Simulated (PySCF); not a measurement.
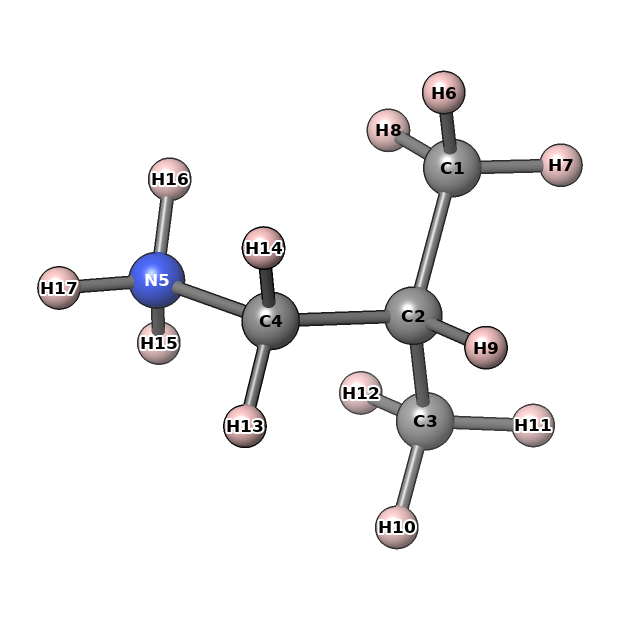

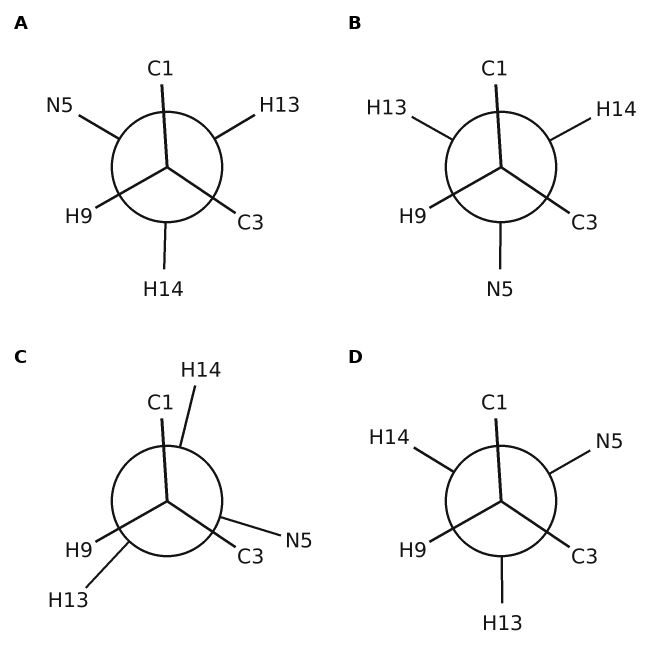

Distant atoms are faded towards the background colour. Bonds that would overlap in a projection are set slightly apart. Charge +1, singlet. The computed structure is the end point of a PBE0-D3(BJ)/def2-SVP optimisation. No frequency run is at hand to confirm it as a minimum.

> Which Newman projection shows the view along C2–C4, with C2 in front?

D. The torsion angle C1–C2–C4–N5 is 64°, synclinal (gauche).

The PBE0-D3(BJ)/def2-SVP geometry optimisation behind this (17 atoms in its input) needed 23 s on one thread (processor not recorded).
